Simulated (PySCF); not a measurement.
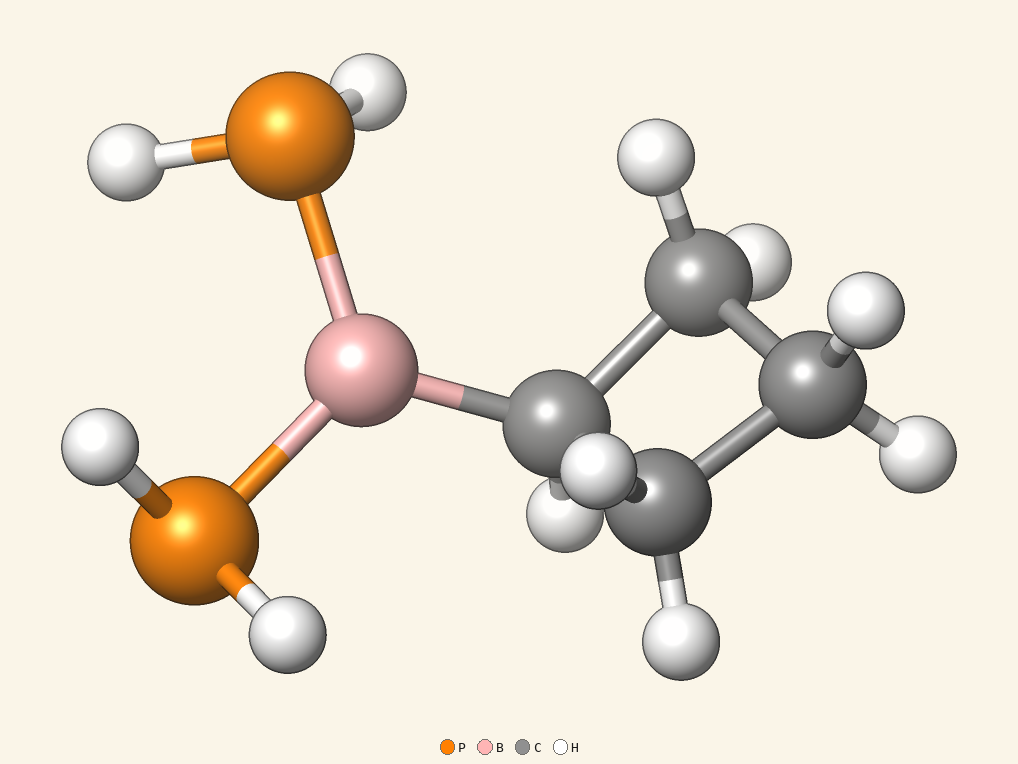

The computed structure is the end point of a GFN2-xTB optimisation. No frequency run is at hand to confirm it as a minimum. Method: CAM-B3LYP/def2-SVPD, gas phase (PySCF 2.14.0). Excitations: vertical, linear response.

Give the mean static polarisability at this level.

Answer. 111.8 bohr³.

Give the lowest vertical singlet excitation at this level.

Answer. 4.86 eV.

What is the HOMO energy (Kohn–Sham orbital)?

Answer. −8.53 eV.

Give the dipole moment at this level.

Answer. 1.01 D.

The geometry is semi-empirical. Around B, P such bond lengths and angles can be off by a tenth of an ångström or more and by several degrees, and values that hang on the shape move with them.

The TDDFT CAM-B3LYP/def2-SVPD run behind this (18 atoms in its input) took 2.5 min (wall time) on one thread of Intel Xeon at 2.5 GHz, with a peak memory of 1.1 GiB. The host was shared with other jobs.
